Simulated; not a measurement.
# HfGeW4: from a guess to a relaxed structure, part 3 of 3

The task: take a trial cell of HfGeW4 to zero force and stress.

DFT PBE, scalar-relativistic, plane waves, PAW. The steps go on from the part before.

**4. Full relaxation**

The end of the coarse run is made exact in the group found at a tolerance of 0.06 Å and reduced to its primitive cell.

The input, input.yaml:

```yaml
crystal:
  lattice:
    - [4.3935743067, 0.0, 0.0]
    - [-2.1967871533, 3.804946963, 0.0]
    - [0.0, 0.0, 9.6067773334]
  atoms:
    - { symbol: Hf, position: [0.0, 0.0, 0.0] }
    - { symbol: Ge, position: [0.0, 0.0, 0.5] }
    - { symbol: W, position: [0.3333333333, 0.6666666667, 0.5] }
    - { symbol: W, position: [0.6666666667, 0.3333333333, 0.5] }
    - { symbol: W, position: [0.0, 0.0, 0.7448790274] }
    - { symbol: W, position: [0.0, 0.0, 0.2551209726] }
basis:
  ecutwfc: 420
kpoints:
  mp_grid: { grid: [12, 12, 4] }
hamiltonian:
  xc: pbe
scf:
  occupations: { method: gaussian, width: 0.1 }
output:
  forces: true
  stress: true
  eigenvalues: true
  write_density: true
  write_potential: true
  elf: true
  volumetric_format: npy
relax:
  adjacent_minimum: "off"
  f_tol: 0.01
  max_steps: 80
  cell: { stress_tol: 0.05 }
```

The run is started by

```console
dft run input.yaml --threads 1 --pin off --max-ram 2560MiB --backend cpu --events-out ev --progress --plain --runs-dir out
```

Output:

```text
Warning: RAYON_NUM_THREADS=1 ignored (pool sized by the plan → 1); use --threads N
Engine: dft, x86_64-unknown-linux-gnu
Pseudopotentials: kind: paw
Pseudopotential: Hf, paw, valence charge 26, recommended cutoff 420 eV (normal), Hf.paw
Pseudopotential: Ge, paw, valence charge 14, recommended cutoff 420 eV (normal), Ge.paw
Pseudopotential: W, paw, valence charge 14, recommended cutoff 420 eV (normal), W.paw
Functional definition: PBE
  parameter kappa = 0.804
  parameter beta = 0.06672455060314922
  exchange = pbe_x(kappa = kappa, mu = beta*pi^2/3)
  correlation = pbe_c(beta = beta)
Crystal: 6 atoms, lattice volume = 160.600 Å³
Basis set: ecut = 420 eV, 3171 PW (Γ), exchange–correlation on 60×60×144 points (8 copies of the dense FFT grid, shifted against one another)
Bands: 58, of which v1, the nominal top of the filled ones, is band 48 counted from 1 (47 counted from 0)
Symmetry: 24 space group operations
Space group: P6/mmm (ITA 191), of the structure as read, at distance tolerance 5.4e-5 Å
k-points: 57 of 576
Non-local potential: Hf, projectors of the file, l = 0: 3, l = 1: 2, l = 2: 2, l = 3: 3
Non-local potential: Ge, projectors of the file, l = 0: 2, l = 1: 2, l = 2: 3, l = 3: 1
Non-local potential: W, projectors of the file, l = 0: 3, l = 1: 2, l = 2: 2, l = 3: 1
PAW form: soft (Blöchl's): semilocal exchange-correlation on the pseudo side does not see the compensation charge
PAW one-centre angular grid: Hf, 590 points (default); XC on 64 Gauss nodes
PAW one-centre angular grid: Ge, 590 points (default); XC on 64 Gauss nodes
PAW one-centre angular grid: W, 590 points (default); XC on 64 Gauss nodes
Initial density: superposition of atomic densities (neutral atoms: chi_scale 0, normalization atom), corrected by the library's trained network
Initial wavefunctions: pseudopotential atomic-orbital guess
Functional: x = pbe(κ = 0.804, μ = 0.2195149727645171), c = pbe(β = 0.06672455060314922)
SCF iter   1: F=—  HF=-61540.290571 eV  |F-HF|=—  |Δ(HF+E_count)|=         —  Δρ=1.30e-2  dr2=1.34e0  ethr=1.77e-3  ⟨swp⟩=4.8  Hψ=11476  notcnv=0
preconditioner: auto → Kerker (q_TF=auto, 2.504 Å⁻¹)  [metal: Δε(μ)=0.007 eV  Ē_g=7.006 eV  σ=0.100 eV  W_gap=0.04  n_scr=36 (ndim 8)  ℏωp=19.9 eV  f_vac=0.005  D(μ)=8.67/eV (n_scr^D=80)]
SCF iter   2: F=—  HF=-61540.206003 eV  |F-HF|=—  |Δ(HF+E_count)|=   8.46e-2  Δρ=7.08e-3  dr2=4.65e-1  ethr=1.40e-3  ⟨swp⟩=1.0  Hψ=3820  notcnv=0  defer=3
SCF iter   3: F=—  HF=-61540.160143 eV  |F-HF|=—  |Δ(HF+E_count)|=   4.59e-2  Δρ=1.59e-3  dr2=2.86e-2  ethr=4.84e-4  ⟨swp⟩=2.0  Hψ=3893  notcnv=0  defer=3
SCF iter   4: F=—  HF=-61540.157947 eV  |F-HF|=—  |Δ(HF+E_count)|=   2.20e-3  Δρ=1.15e-3  dr2=4.00e-3  ethr=2.97e-5  ⟨swp⟩=2.0  Hψ=4622  notcnv=0  defer=3
SCF iter   5: F=—  HF=-61540.155359 eV  |F-HF|=—  |Δ(HF+E_count)|=   2.59e-3  Δρ=5.75e-4  dr2=8.69e-4  ethr=4.17e-6  ⟨swp⟩=2.0  Hψ=5743  notcnv=0  defer=4
SCF iter   6: F=—  HF=-61540.155496 eV  |F-HF|=—  |Δ(HF+E_count)|=   1.37e-4  Δρ=2.45e-4  dr2=1.16e-4  ethr=9.05e-7  ⟨swp⟩=2.0  Hψ=4807  notcnv=0  defer=4
SCF iter   7: F=—  HF=-61540.155458 eV  |F-HF|=—  |Δ(HF+E_count)|=   3.83e-5  Δρ=1.10e-4  dr2=1.99e-5  ethr=1.20e-7  ⟨swp⟩=2.0  Hψ=5735  notcnv=0  defer=4
SCF iter   8: F=—  HF=-61540.155407 eV  |F-HF|=—  |Δ(HF+E_count)|=   5.04e-5  Δρ=3.69e-5  dr2=3.88e-6  ethr=2.07e-8  ⟨swp⟩=2.0  Hψ=5810  notcnv=0  defer=97
SCF iter   9: F=—  HF=-61540.155409 eV  |F-HF|=—  |Δ(HF+E_count)|=   1.91e-6  Δρ=1.03e-5  dr2=2.09e-7  ethr=4.04e-9  ⟨swp⟩=2.0  Hψ=5728  notcnv=0  defer=97
SCF iter  10: F=-61540.155409 eV  HF=-61540.155409 eV  |F-HF|=4.87e-10  |Δ(HF+E_count)|=   9.78e-8  Δρ=2.67e-6  dr2=2.07e-8  ethr=1.04e-10  ⟨swp⟩=14.5  Hψ=22034  notcnv=0
SCF 1 converged in 10 iterations: F = -61540.155409 eV  dr2 = 2.07e-8
relax step   1: F+E_penalty+E_count = -61540.15540942 eV  Δ(F+E_penalty+E_count) = +0.000e0 eV  max|allowed force component| = 1.343e-1 eV/Å  Δτ_max = 0.0000 Å  P = +0.170 GPa  Ω = 160.600 Å³  (10 SCF iters, dr2 threshold 1.00e-7 eV, accepted)
Crystal: 6 atoms, lattice volume = 160.729 Å³
Basis set: ecut = 420 eV, 3147 PW (Γ), exchange–correlation on 60×60×144 points (8 copies of the dense FFT grid, shifted against one another)
Initial density: handed on by an earlier stage of this run
Initial wavefunctions: those handed on with the density
iter 1 solved again at ethr=8.31e-6 eV; its pass at ethr=3.10e-3 eV (dr2=7.98e-3 eV) is discarded
SCF iter   1: F=—  HF=-61540.158923 eV  |F-HF|=—  |Δ(HF+E_count)|=         —  Δρ=1.31e-3  dr2=8.01e-3  ethr=8.31e-6  ⟨swp⟩=2.0  Hψ=13986  notcnv=0
preconditioner: auto → Kerker (q_TF=auto, 2.504 Å⁻¹)  [metal: Δε(μ)=0.005 eV  Ē_g=7.008 eV  σ=0.100 eV  W_gap=0.03  n_scr=36 (ndim 8)  ℏωp=19.9 eV  f_vac=0.000  D(μ)=9.92/eV (n_scr^D=100)]
SCF iter   2: F=—  HF=-61540.158258 eV  |F-HF|=—  |Δ(HF+E_count)|=   6.65e-4  Δρ=6.48e-4  dr2=1.85e-3  ethr=8.31e-6  ⟨swp⟩=1.0  Hψ=3306  notcnv=0
SCF iter   3: F=—  HF=-61540.158015 eV  |F-HF|=—  |Δ(HF+E_count)|=   2.43e-4  Δρ=1.18e-4  dr2=7.15e-5  ethr=1.93e-6  ⟨swp⟩=1.4  Hψ=3378  notcnv=0
SCF iter   4: F=—  HF=-61540.157938 eV  |F-HF|=—  |Δ(HF+E_count)|=   7.77e-5  Δρ=6.63e-5  dr2=2.06e-5  ethr=7.45e-8  ⟨swp⟩=2.0  Hψ=5806  notcnv=0
SCF iter   5: F=—  HF=-61540.157934 eV  |F-HF|=—  |Δ(HF+E_count)|=   3.55e-6  Δρ=3.01e-5  dr2=7.19e-6  ethr=2.15e-8  ⟨swp⟩=2.0  Hψ=4537  notcnv=0
SCF iter   6: F=—  HF=-61540.157934 eV  |F-HF|=—  |Δ(HF+E_count)|=   4.60e-7  Δρ=1.47e-5  dr2=1.09e-6  ethr=7.49e-9  ⟨swp⟩=2.0  Hψ=3677  notcnv=0
SCF iter   7: F=-61540.157933 eV  HF=-61540.157934 eV  |F-HF|=1.47e-7  |Δ(HF+E_count)|=   1.99e-7  Δρ=9.24e-6  dr2=2.54e-7  ethr=6.25e-10  ⟨swp⟩=9.8  Hψ=22248  notcnv=0
the search or the solves at the SCF's close seem to have found levels that the self-consistency loop had missed (the run counts 1). By its estimate they hold under 1e-12 electrons; where the run keeps them, the occupations were computed again with them
SCF 2 converged in 7 iterations: F = -61540.157933 eV  dr2 = 2.54e-7
  Residual-converged pass: ⟨swp⟩=1.0  Hψ=3535  notcnv=0  max |occ|·‖R‖ = 7.0e-9 eV (tolerance 1.0e-8 eV)  dr2=2.54e-7  dr2_onsite=1.15e-8  max |Δocc| = 6.2e-11
relax step   2: F+E_penalty+E_count = -61540.15793348 eV  Δ(F+E_penalty+E_count) = -2.524e-3 eV  max|allowed force component| = 1.783e-2 eV/Å  Δτ_max = 0.0055 Å  P = -0.038 GPa  Ω = 160.729 Å³  energy of the carried Pulay correction = -3.172e-5 eV  (7 SCF iters, dr2 threshold 6.00e-7 eV, accepted)
Crystal: 6 atoms, lattice volume = 160.721 Å³
iter 1 solved again at ethr=4.03e-7 eV; its pass at ethr=3.10e-3 eV (dr2=3.86e-4 eV) is discarded
SCF iter   1: F=—  HF=-61540.158310 eV  |F-HF|=—  |Δ(HF+E_count)|=         —  Δρ=2.78e-4  dr2=3.90e-4  ethr=4.03e-7  ⟨swp⟩=2.1  Hψ=13756  notcnv=0
preconditioner: auto → Kerker (q_TF=auto, 2.504 Å⁻¹)  [metal: Δε(μ)=0.009 eV  Ē_g=7.006 eV  σ=0.100 eV  W_gap=0.05  n_scr=36 (ndim 8)  ℏωp=19.9 eV  f_vac=0.000  D(μ)=10.03/eV (n_scr^D=100)]
SCF iter   2: F=—  HF=-61540.158285 eV  |F-HF|=—  |Δ(HF+E_count)|=   2.51e-5  Δρ=1.41e-4  dr2=9.51e-5  ethr=4.03e-7  ⟨swp⟩=1.0  Hψ=3306  notcnv=0
SCF iter   3: F=—  HF=-61540.158211 eV  |F-HF|=—  |Δ(HF+E_count)|=   7.38e-5  Δρ=2.43e-5  dr2=3.36e-6  ethr=9.91e-8  ⟨swp⟩=1.4  Hψ=3351  notcnv=0
SCF iter   4: F=—  HF=-61540.158210 eV  |F-HF|=—  |Δ(HF+E_count)|=   7.10e-7  Δρ=1.45e-5  dr2=9.89e-7  ethr=3.50e-9  ⟨swp⟩=2.0  Hψ=5805  notcnv=0
SCF iter   5: F=—  HF=-61540.158210 eV  |F-HF|=—  |Δ(HF+E_count)|=   2.80e-7  Δρ=7.09e-6  dr2=4.35e-7  ethr=1.03e-9  ⟨swp⟩=2.0  Hψ=5730  notcnv=0
SCF iter   6: F=-61540.158210 eV  HF=-61540.158210 eV  |F-HF|=5.60e-8  |Δ(HF+E_count)|=   2.24e-8  Δρ=3.54e-6  dr2=4.72e-8  ethr=3.42e-10  ⟨swp⟩=8.6  Hψ=20133  notcnv=0
SCF 3 converged in 6 iterations: F = -61540.158210 eV  dr2 = 4.72e-8
relax step   3: F+E_penalty+E_count = -61540.15820999 eV  Δ(F+E_penalty+E_count) = -2.765e-4 eV  max|allowed force component| = 9.214e-5 eV/Å  Δτ_max = 0.0005 Å  P = -0.008 GPa  Ω = 160.721 Å³  energy of the carried Pulay correction = -2.965e-5 eV  (6 SCF iters, dr2 threshold 3.28e-7 eV, accepted)
Initial wavefunctions: pseudopotential atomic-orbital guess (no wavefunctions were taken with the density)
iter 1 solved again at ethr=3.42e-7 eV; its pass at ethr=3.10e-3 eV (dr2=3.28e-4 eV) is discarded
SCF iter   1: F=—  HF=-61540.158094 eV  |F-HF|=—  |Δ(HF+E_count)|=         —  Δρ=1.19e-4  dr2=5.62e-7  ethr=3.42e-7  ⟨swp⟩=3.1  Hψ=19701  notcnv=0
preconditioner: auto → Kerker (q_TF=auto, 2.504 Å⁻¹)  [metal: Δε(μ)=0.010 eV  Ē_g=7.007 eV  σ=0.100 eV  W_gap=0.05  n_scr=36 (ndim 8)  ℏωp=19.9 eV  f_vac=0.000  D(μ)=10.02/eV (n_scr^D=100)]
SCF iter   2: F=—  HF=-61540.158198 eV  |F-HF|=—  |Δ(HF+E_count)|=   1.04e-4  Δρ=6.03e-5  dr2=1.47e-7  ethr=5.86e-10  ⟨swp⟩=3.0  Hψ=5565  notcnv=0
SCF iter   3: F=—  HF=-61540.158253 eV  |F-HF|=—  |Δ(HF+E_count)|=   5.55e-5  Δρ=4.07e-6  dr2=7.70e-9  ethr=1.54e-10  ⟨swp⟩=2.0  Hψ=3591  notcnv=0
SCF iter   4: F=—  HF=-61540.158254 eV  |F-HF|=—  |Δ(HF+E_count)|=   2.00e-7  Δρ=9.23e-7  dr2=3.84e-9  ethr=8.03e-12  ⟨swp⟩=2.0  Hψ=5804  notcnv=0
SCF iter   5: F=—  HF=-61540.158254 eV  |F-HF|=—  |Δ(HF+E_count)|=   2.30e-9  Δρ=6.57e-7  dr2=1.91e-9  ethr=4.00e-12  ⟨swp⟩=1.0  Hψ=3306  notcnv=0
SCF iter   6: F=—  HF=-61540.158254 eV  |F-HF|=—  |Δ(HF+E_count)|=   2.67e-9  Δρ=2.04e-7  dr2=5.33e-11  ethr=1.00e-12  ⟨swp⟩=5.2  Hψ=17371  notcnv=0
SCF iter   7: F=-61540.158254 eV  HF=-61540.158254 eV  |F-HF|=2.18e-11  |Δ(HF+E_count)|=  8.00e-11  Δρ=5.40e-8  dr2=3.41e-12  ethr=1.00e-12  ⟨swp⟩=6.0  Hψ=14632  notcnv=0
SCF 4 converged in 7 iterations: F = -61540.158254 eV  dr2 = 3.41e-12
relax step   4: F+E_penalty+E_count = -61540.15825362 eV  Δ(F+E_penalty+E_count) = -4.363e-5 eV  max|allowed force component| = 5.700e-5 eV/Å  Δτ_max = 0.0000 Å  P = -0.008 GPa  Ω = 160.721 Å³  stress off target by 1.04e-2 GPa  SCF on the basis re-selected at this cell (its energy is not comparable with the rows above)  (7 SCF iters)
basis re-selected at this cell: Δ(F+E_penalty+E_count) = -4.363e-5 eV, ΔP = +0.000 GPa vs the last step (what re-selecting the basis moved, of the pressure what is left beyond the Pulay correction that the steps carried, after the strain that the cell walked since its last selection, with what the two solves' SCF thresholds leave and, on support functions, any second-order correction that the steps lacked; it is no measure of the basis error at this ecutwfc). This SCF's stress stands 1.04e-2 GPa from its target on what of the cell is left free (relax.cell.stress_tol is 5.00e-2 GPa) and its largest allowed force component is 5.70e-5 eV/Å (relax.f_tol is 1.00e-2 eV/Å): within both
SCF converged after 7 iterations
Free energy (F): -61540.158254 eV
Harris-Foulkes:  -61540.158254 eV  (|F-HF|=2.18e-11)
Internal energy: -61540.108175 eV  (E = F + TS)
E sigma→0 (E₀):  -61540.133214 eV
Entropy (-TS):   -0.050079 eV (-8.346 meV/atom)
Fermi energy:    11.584200 eV
--- Per-component energies (eV) ---
  E_band       = -1224.424591
  E_kinetic    = 2332.496338
  E_local      = -15902.341186  (includes V_loc(G=0)·N_el)
  E_nonlocal   = -811.193369
  E_hartree    = 6912.198182
  E_xc         = -1432.447639
  E_vxc        = -1271.368944  (∫ρ·V_xc dr)
  E_paw        = -43201.588728  (= ΣΔE_a)
  E_vpaw       = 603.586161  (= ΣTr[D̂ρ^β])
  E_aug_tail   = 0.000077  (compensation charges beyond the density's cutoff)
  E_ewald      = -9437.231848
  E_smearing   = -0.050079  (= −TS)
  E_closure    = 0.000000  (closes the sum)
  Σ components = -61540.158254   (vs F -61540.158254, Δ=0.00e0)
--- Forces (eV/Å), atoms counted from 1 ---
  atom   1  Hf     0.00000000    -0.00000000     0.00000000
  atom   2  Ge    -0.00000000     0.00000000     0.00000000
  atom   3  W      0.00000000     0.00000000     0.00000000
  atom   4  W     -0.00000000    -0.00000000    -0.00000000
  atom   5  W      0.00000000    -0.00000000    -0.00005700
  atom   6  W     -0.00000000    -0.00000000     0.00005700
  max |Σ_I F_I| component: 2.78e-17 eV/Å
--- Stress (GPa, compression-positive) ---
       -0.006053      -0.000000      -0.000000
       -0.000000      -0.006053      -0.000000
       -0.000000      -0.000000      -0.010411
  P = ⅓ Tr σ = -0.0075 GPa (-0.075 kbar)
--- Band table (eV; the first three rows and the last of 57) ---
  k-point 0: bands = ["-62.6706", "-62.6701", "-62.2558", "-62.0270", "-50.8946", "-27.0575", "-27.0575", "-26.9640", "-26.9640", "-26.9626", "-26.9626", "-26.9416", "-26.8536", "-26.6585", "-26.3618", "-25.9132", "-25.9132", "-19.6483", "-19.6483", "-19.3302", "-13.0310", "-12.9578", "-12.9578", "-12.9472", "-12.9472", "-0.9713", "-0.9681", "-0.8553", "-0.8553", "-0.8421", "-0.8345", "-0.8345", "-0.0497", "6.6446", "6.6446", "6.8196", "7.2308", "8.7651", "9.3603", "9.3603", "9.6184", "9.8381", "9.8381", "9.9207", "10.7035", "10.7035", "11.4154", "11.4154", "11.9253", "11.9253", "12.1266", "12.1266", "12.5517", "12.5602", "12.5602", "13.0785", "13.2493", "13.2493"]
  k-point 1: bands = ["-62.6706", "-62.6702", "-62.2558", "-62.0270", "-50.8946", "-27.0575", "-27.0575", "-26.9639", "-26.9639", "-26.9627", "-26.9627", "-26.9421", "-26.8554", "-26.6559", "-26.3618", "-25.9132", "-25.9132", "-19.6483", "-19.6483", "-19.3308", "-13.0304", "-12.9578", "-12.9578", "-12.9472", "-12.9472", "-0.9713", "-0.9681", "-0.8553", "-0.8553", "-0.8449", "-0.8345", "-0.8345", "-0.0316", "6.3541", "6.6350", "6.6350", "7.6358", "8.9945", "9.1911", "9.3529", "9.3529", "10.0269", "10.0269", "10.5396", "10.7352", "10.7352", "11.2903", "11.2903", "11.4679", "11.4679", "11.9778", "11.9778", "12.5325", "12.6521", "13.0792", "13.1778", "13.1778", "13.3328"]
  k-point 2: bands = ["-62.6705", "-62.6703", "-62.2558", "-62.0270", "-50.8946", "-27.0575", "-27.0575", "-26.9636", "-26.9636", "-26.9630", "-26.9630", "-26.9426", "-26.8572", "-26.6535", "-26.3618", "-25.9132", "-25.9132", "-19.6483", "-19.6483", "-19.3314", "-13.0298", "-12.9578", "-12.9578", "-12.9472", "-12.9472", "-0.9713", "-0.9681", "-0.8553", "-0.8553", "-0.8475", "-0.8345", "-0.8345", "-0.0133", "6.0960", "6.6255", "6.6255", "7.8883", "8.6539", "9.3456", "9.3456", "9.6671", "10.5384", "10.5384", "10.5561", "10.5561", "10.7669", "10.7669", "10.8178", "11.5781", "11.5781", "11.7818", "11.7818", "12.1219", "12.5134", "13.0800", "13.4057", "13.4057", "13.6291"]
  k-point 56: bands = ["-62.6704", "-62.6702", "-62.1423", "-62.1423", "-50.8943", "-27.2340", "-26.9690", "-26.9690", "-26.9669", "-26.9669", "-26.9321", "-26.8417", "-26.5143", "-26.5143", "-26.4923", "-26.4923", "-25.7277", "-19.6577", "-19.6577", "-19.3299", "-13.0174", "-12.9872", "-12.9872", "-12.9463", "-12.9463", "-0.9710", "-0.9691", "-0.8548", "-0.8548", "-0.8432", "-0.8352", "-0.8352", "1.2668", "6.0104", "6.5575", "6.5575", "9.2319", "9.2319", "9.3234", "9.3325", "9.3325", "9.4063", "10.1951", "10.1951", "10.5521", "10.5521", "10.5847", "10.5847", "11.4186", "11.7514", "12.0275", "12.0275", "12.7193", "12.7193", "13.3103", "13.3103", "13.4254", "13.9027"]
--- Relaxed structure (3 steps of the walk, 3 accepted, 1 SCFs on fresh bases) ---
  F+E_penalty+E_count = -61540.15825362 eV   max|allowed force component| = 5.700e-5 eV/Å   (the final SCF, on the basis selected at the relaxed cell)
  cell:  # Å, volume = 160.7206 Å³
    - [4.388100969876497, -2.8831523167610964e-11, 0.0]
    - [-2.1940504849132796, 3.8002069142985957, 0.0]
    - [0.0, 0.0, 9.638014892700353]
  atoms:
    - { symbol: Hf, position: [-8.886838738303013e-36, -3.268980534657693e-35, 3.009548044007212e-20] }
    - { symbol: Ge, position: [-1.6757807412021965e-35, -4.1125884145735873e-35, 0.5000000000000001] }
    - { symbol: W, position: [0.33333333333333326, 0.6666666666666666, 0.5000000000000001] }
    - { symbol: W, position: [0.6666666666666667, 0.33333333333333326, 0.5000000000000001] }
    - { symbol: W, position: [4.522099925842616e-35, 1.1599608349104525e-35, 0.7453927702763447] }
    - { symbol: W, position: [-1.2781385868877639e-36, 2.6362746247175393e-35, 0.25460722972365546] }
```

Wall time 4 min (1 thread of Intel Xeon at 2.50GHz (Skylake/Cascade Lake), shared host); peak memory 0.74 GiB.

Step by step:

| step | E - E(step 1) (eV/cell) | largest force component (eV/Å) | pressure (GPa) | volume (Å³) |
| --- | --- | --- | --- | --- |
| 1 | 0.0000 | 0.1343 | 0.17 | 160.60 |
| 2 | -0.0025 | 0.0178 | -0.04 | 160.73 |
| 3 | -0.0028 | 0.0001 | -0.01 | 160.72 |
| 4 | -0.0028 | 0.0001 | -0.01 | 160.72 |

Step 1 is the start. Step 4 repeats the geometry before it on a plane-wave basis chosen anew for that cell, so its energy need not be comparable with the rows above.

|  | before | after | change |
| --- | --- | --- | --- |
| a (Å) | 4.394 | 4.388 | -0.1 % |
| b (Å) | 4.394 | 4.388 | -0.1 % |
| c (Å) | 9.607 | 9.638 | +0.3 % |
| volume (Å³/atom) | 26.77 | 26.79 | +0.1 % |
| shortest distance (Å) | 2.352 | 2.365 | +0.5 % |
| space group (0.01 Å) | P6/mmm | P6/mmm | same |

The run keeps the 24 symmetry operations of the start, so it could not have lowered the symmetry.

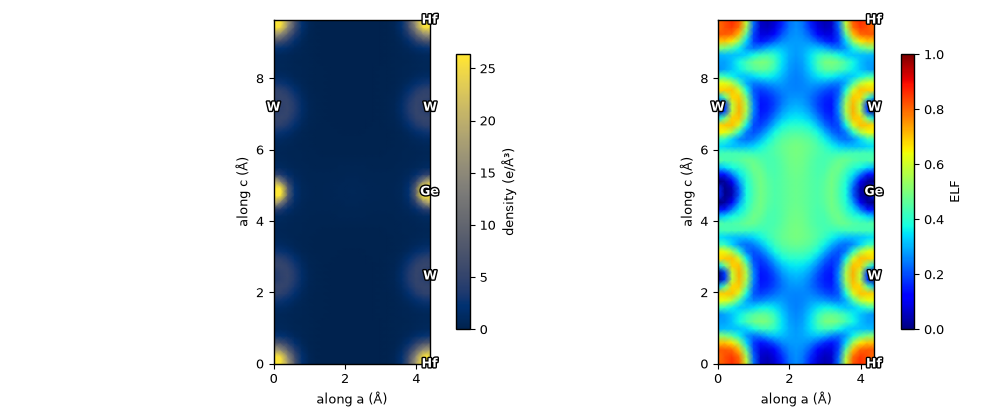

Density (left) and ELF (right) in a lattice plane of the grid's cell (edges 4.39 and 9.64 Å, at 0.000 of the third edge), which holds Hf and Ge and W. Only atoms in the plane are labelled; the density scale stops at 26.35 e/Å³. Both are smooth fields of the valence electrons: close to the nuclei they are not physical.

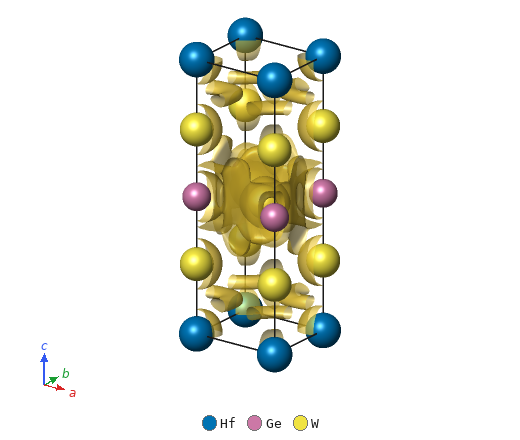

Surface of ELF = 0.43, drawn in one cell.

The highest ELF values outside the cores: 0.50 between the atoms, 1.7 Å from Hf; 0.49 beside Ge, off the lines to its neighbours, 1.2 Å from Ge; 0.45 in the shell around Ge, 0.9 Å from Ge.

**5. What came out**

This closing draws on all 3 parts. Changes of volume or cell count from the first structure of part 1.

| quantity | value |
| --- | --- |
| symmetry at the end (tolerance 0.05 Å) | space group P6/mmm (No. 191) |
| conventional cell | a = 4.388 Å, b = 4.388 Å, c = 9.638 Å, α = 90.00°, β = 90.00°, γ = 120.00° |
| volume | 26.79 Å³/atom |
| energy over the elements | +2.58 eV/atom |
| gap on the mesh | none (metal) |

What this shows: The space group P6/mmm (No. 191) is kept, and the volume per atom grows by 21.0 % from the first guess. With a positive formation energy it can't be a ground state. No finished test with a distortion of lower symmetry is shown, so the end may be a saddle point. The runs treat Hf, W without spin-orbit coupling. Where forces pass 15 eV/Å atoms stand far too close, the PAW spheres overlap strongly and those numbers are rough.
